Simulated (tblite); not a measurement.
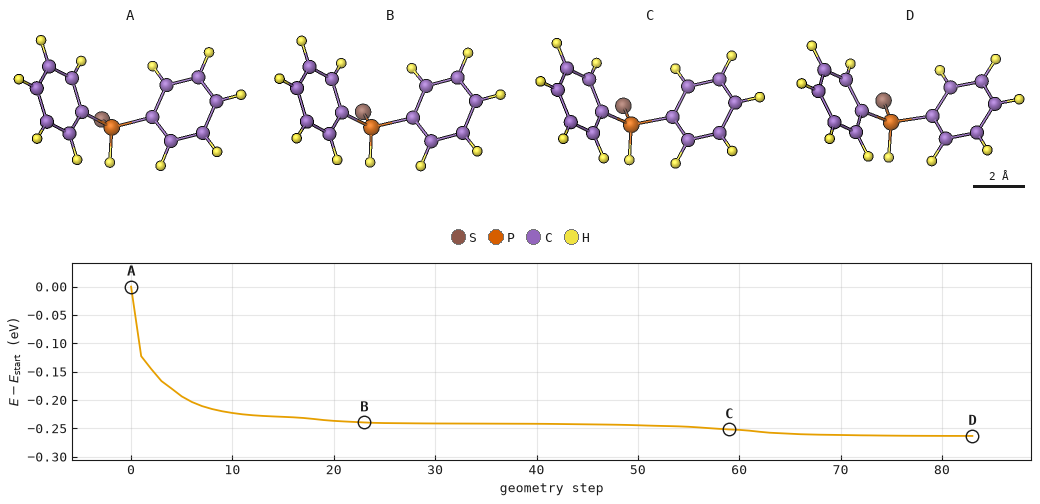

Frames of a relaxation of C12H11PS, marked on the history of the run. A ball-and-stick model, seen at a tilt.

Method: GFN2-xTB geometry optimisation, gas phase in tblite. 

What happens along the run?

Answer. The energy falls by 0.263 eV in 83 geometry steps. The largest move after the best rigid fit is that of the S atom, 0.75 Å. By element the largest moves are S 0.75 Å, H 0.54 Å, C 0.32 Å, P 0.27 Å. Near-neighbour distances that change, for instance: C–P 1.774 → 1.821 Å, P–S 1.971 → 1.928 Å, C–P 1.794 → 1.821 Å, C–H 1.100 → 1.080 Å. Among the angles between lasting bonds that change: S–P–H 103.3° → 116.8°, C–P–H 104.6° → 100.8°, C–P–H 104.3° → 100.8°. Groups turn about C–P by about 20°, C–P by about 20°. From step 0 to 23: the S atom moves most (0.32 Å), energy −0.239 eV. From step 23 to 59: H atoms move most (0.29 Å), energy −0.012 eV. From step 59 to 83: H atoms move most (0.26 Å), energy −0.011 eV.

```csv
step,"E − E(0), eV"
0,0.0000
1,-0.1226
2,-0.1454
3,-0.1665
4,-0.1798
5,-0.1935
6,-0.2034
7,-0.2106
8,-0.2158
9,-0.2198
10,-0.2228
14,-0.2288
18,-0.2333
22,-0.2386
25,-0.2405
29,-0.2412
33,-0.2414
37,-0.2416
41,-0.2420
45,-0.2428
48,-0.2435
52,-0.2454
56,-0.2482
60,-0.2525
64,-0.2584
68,-0.2611
71,-0.2619
75,-0.2627
79,-0.2631
83,-0.2632
```

Run time: the GFN2-xTB geometry optimisation behind this (25 atoms in its input) took 0.93 s of wall time on one thread of Arm Neoverse V2, with a peak memory of 0.18 GiB. The host was shared, so the time is rough.
